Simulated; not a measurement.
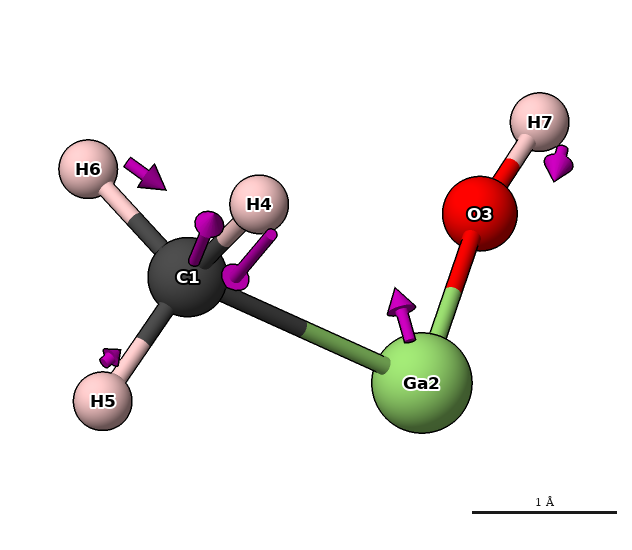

Arrows show the forces on the atoms, 0.3 Å of arrow for 1 eV/Å; forces under a tenth of the largest aren't drawn. State: neutral, doublet. Level of theory: B3LYP-D4/def2-TZVPP.

Question: On which atom is the force largest, and how large is it?

Answer: On H4: 3.06 eV/Å.

Question: Along which bond is the force strongest?

Answer: C1–H4, now 1.230 Å: the forces pull its atoms together, so a first step downhill shortens it.

List the force components in the frame of the picture (x right, y up, z towards the viewer), in eV/Å.

```csv
atom,Fx,Fy,Fz
C1,0.46,1.13,2.26
Ga2,−0.36,1.27,−0.43
O3,−0.19,0.00,0.20
H4,−1.06,−1.26,−2.57
H5,0.41,0.34,−0.24
H6,0.94,−0.68,0.08
H7,−0.20,−0.79,0.71
```

The B3LYP-D4/def2-TZVPP run behind this (7 atoms in its input) took 1.4 s on 8 threads (processor not recorded). The program was a development build.
